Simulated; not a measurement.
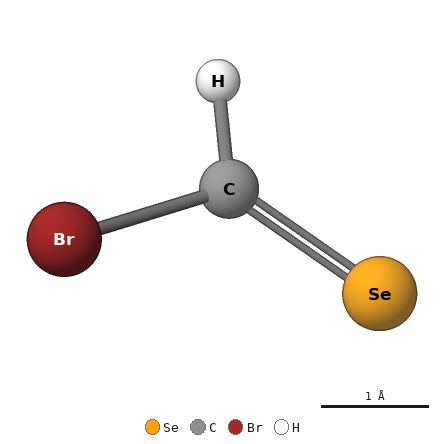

The picture shows the input geometry.

The calculation was set up as follows.

```yaml
crystal:
  periodic: [false, false, false]
  atoms:
    - {symbol: Se, position_ang: [0.878319, -0.764891, 1.302871]}
    - {symbol: C, position_ang: [-0.055596, -0.145447, -0.022906]}
    - {symbol: Br, position_ang: [0.018232, 1.588393, -0.734879]}
    - {symbol: H, position_ang: [-0.785355, -0.738354, -0.565385]}
basis:
  gaussian: {orbitals: "6-31G*"}
hamiltonian: {xc: {name: PBE}}
md: {timestep: 0.5 fs, n_steps: 20, ensemble: nve, temperature: 1000, initial_velocities: maxwell_boltzmann, seed: 264}
```

Command:

```sh
dft run in.yaml --threads 2 --pin off --events-out ev --progress --plain --max-ram 4352MiB
```

Result (its end):

```
mean field -136410.58821325 eV, -5012.9966544192 hartree, gradient 1.2e-5 eV, S^2 0.000000; 1 other end points of the search recorded, 0 dependent functions left out
the calculation of the forces begins
reference -136410.58823994 eV, -5012.9966554001 hartree; 38, 38 occupied and 49, 49 virtual orbitals, 929 factors
md step    20: t =    10.00 fs  T =   386.2 K  F+E_penalty+E_count = -136410.58821325 eV  E_kin = 0.099847 eV  conserved = -136410.48836629 eV  (46 SCF iters)
Total energy: -136410.58823994 eV, -5012.9966554001 hartree
Atom 0 at     0.870122    -0.739271     1.286073 Å, force     0.766360    -0.683738     0.578983 eV/Å
Atom 1 at    -0.046010    -0.175028    -0.081157 Å, force    -0.082122     0.392832     1.091906 eV/Å
Atom 2 at     0.026865     1.566621    -0.711881 Å, force     0.069239     0.976705    -0.824951 eV/Å
Atom 3 at    -0.941676    -0.667216    -0.378267 Å, force    -0.753477    -0.685799    -0.845938 eV/Å
Dipole moment:    -0.209493     0.006205    -0.130697 e Å
```

Self-consistency was reached.

Time and hardware: the calculation behind this (4 atoms in its input) took 26 s of wall time on 2 threads of Arm Neoverse V1. The host was shared with other jobs. The program was a development build.
